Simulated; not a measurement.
**C$_{3}$H$_{7}$AlCl$_{2}$: density, localisation and related maps**

The calculation's input:

```
crystal:
  periodic: [false, false, false]
  atoms:
    - {symbol: Al, position_ang: [-1.183128, -1.228270, -0.924663]}
    - {symbol: C, position_ang: [0.990607, 0.079607, 1.220938]}
    - {symbol: Cl, position_ang: [-0.983422, -2.793702, -2.297978]}
    - {symbol: Cl, position_ang: [-2.641779, -1.465930, 0.559574]}
    - {symbol: C, position_ang: [-0.122703, 0.394650, -1.032094]}
    - {symbol: C, position_ang: [0.195455, 1.015881, 0.327797]}
    - {symbol: H, position_ang: [1.926958, -0.222146, 0.743016]}
    - {symbol: H, position_ang: [1.238317, 0.543811, 2.177874]}
    - {symbol: H, position_ang: [0.423321, -0.832051, 1.447684]}
    - {symbol: H, position_ang: [-0.668064, 1.104947, -1.666587]}
    - {symbol: H, position_ang: [0.799601, 0.160465, -1.576641]}
    - {symbol: H, position_ang: [0.758192, 1.945432, 0.186673]}
    - {symbol: H, position_ang: [-0.733255, 1.297204, 0.834309]}
basis:
  gaussian: {orbitals: def2-TZVPP}
hamiltonian: {xc: pbe0, dispersion: d4}
output: {orbitals: {seedname: orbitals}}
```

Launched as:

```sh
dft run in.yaml --threads 8 --pin off --events-out ev --progress --plain --max-ram 19148MiB
```

The product side of a reaction path; geometry: PBE0-D4/def2-TZVP.

Level of theory: RKS PBE0-D4/def2-TZVPP.

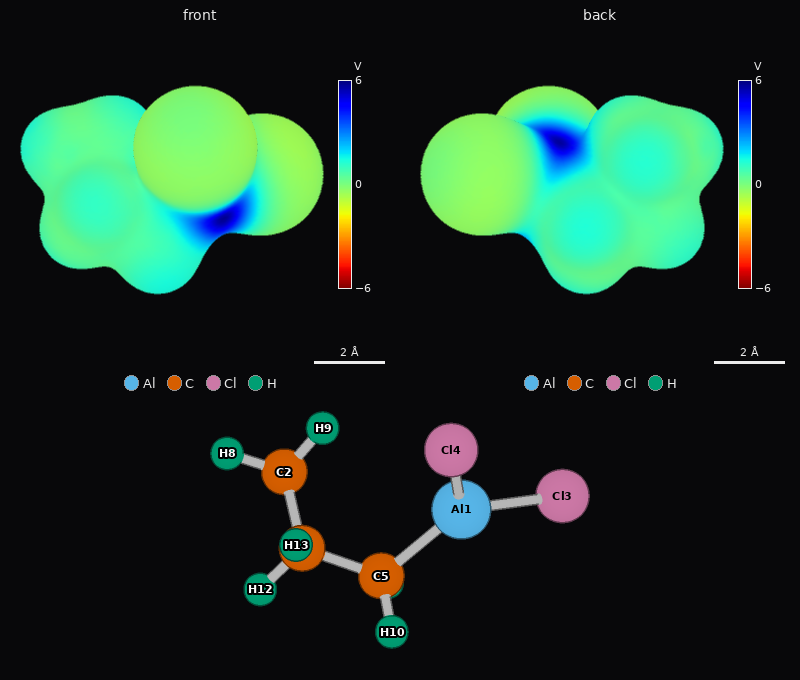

Figure 1. The molecular electrostatic potential painted on the density surface at 0.004 e/bohr³, seen from the front and from behind; red is negative and blue positive. The bare structure is drawn below in the same view.

Where is the surface potential most negative and most positive?

Answer. The most negative region (about −0.5 V) lies over Cl3 and Cl4, the most positive (about +5.3 V) over Al1.

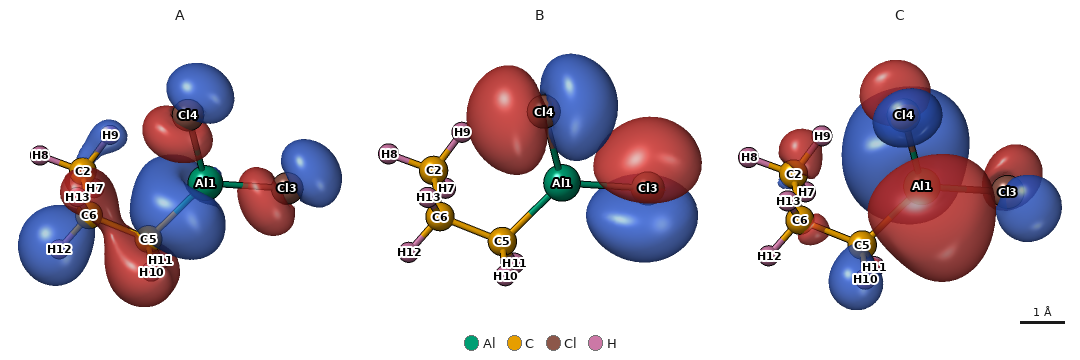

Figure 2. Three frontier orbitals at ±0.08 Å⁻³ᐟ² (red and blue are the two phases), in no order.

Which picture is the HOMO−1, the HOMO and the LUMO?

Answer. B is the HOMO−1 (−9.06 eV). Its weight (Hirshfeld) is mainly on Cl4 (about 50 %) and Cl3 (about 45 %); largely a combination of lone pairs on Cl4 and Cl3. A is the HOMO (−8.24 eV). By Hirshfeld shares it lies mainly on C5 (about 35 %), Al1 (about 15 %), C6 (about 10 %), Cl3 (about 10 %), Cl4 (about 10 %) and H12 (about 10 %). C is the LUMO (−0.83 eV). It lies mainly on Al1 (about 60 %), Cl3 (about 10 %) and Cl4 (about 10 %).

What is the HOMO–LUMO gap?

Answer. 7.41 eV between the orbital energies.

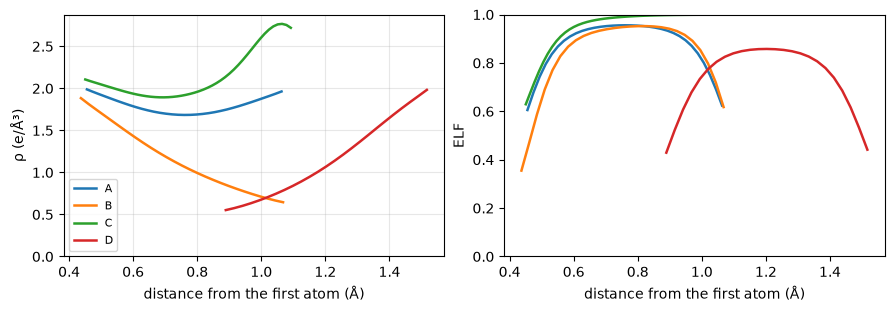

Figure 3. Total electron density and ELF along straight lines between neighbouring atoms. The curves leave out the atomic cores.

Which curve belongs to which contact (Al–Cl, C–Al, C–C and C–H)? The first atom named is at distance zero.

Answer. Curve A: C–C (1.52 Å): the density is about 1.7 e/Å³ at the midpoint; the ELF peaks at about 0.95 between the atoms (localised, covalent bonding). Curve B: C–Al (1.94 Å): ρ at the midpoint is about 0.74 e/Å³; the ELF peaks at about 0.95 between the atoms (a shared but strongly polarised pair). Curve C: C–H (1.09 Å): ρ at the midpoint is about 2 e/Å³; the ELF climbs to about 1 towards the hydrogen, as it does in any bond to H: an ordinary covalent bond to hydrogen. Curve D: Al–Cl (2.09 Å): ρ at the midpoint is about 0.75 e/Å³; the ELF peaks at about 0.85 in the valence shell of Cl, 0.9 Å from its nucleus, and is about 0.80 at the midpoint.

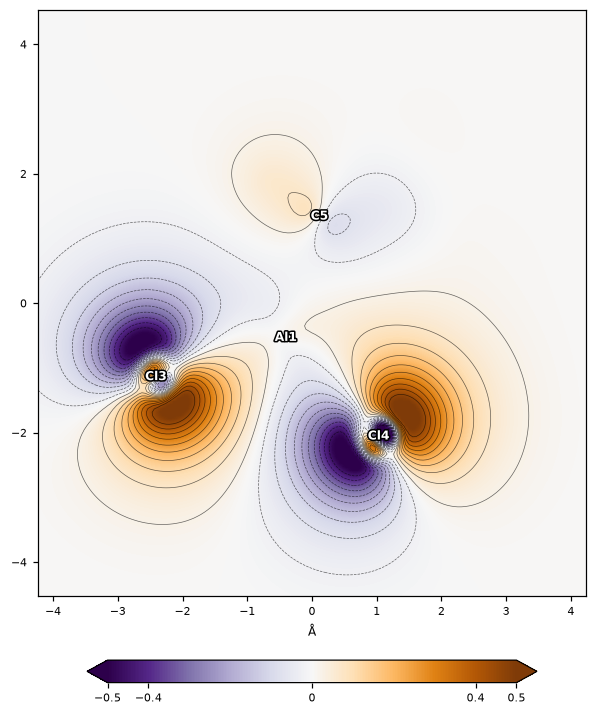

Figure 4. The HOMO−1 on the plane of atoms Cl3, Al1 and Cl4 (values in Å⁻³ᐟ²; the overall sign is arbitrary).

Describe this orbital and give its energy.

Answer. Its weight (Hirshfeld) is mainly on Cl4 (about 50 %) and Cl3 (about 45 %); largely a combination of lone pairs on Cl4 and Cl3. Its energy is −9.06 eV.

The PBE0-D4/def2-TZVPP run behind this (13 atoms in its input) took 10 s (wall time) on 8 threads of Intel Xeon at 2.5 GHz. The host was shared, and the program was a development build.
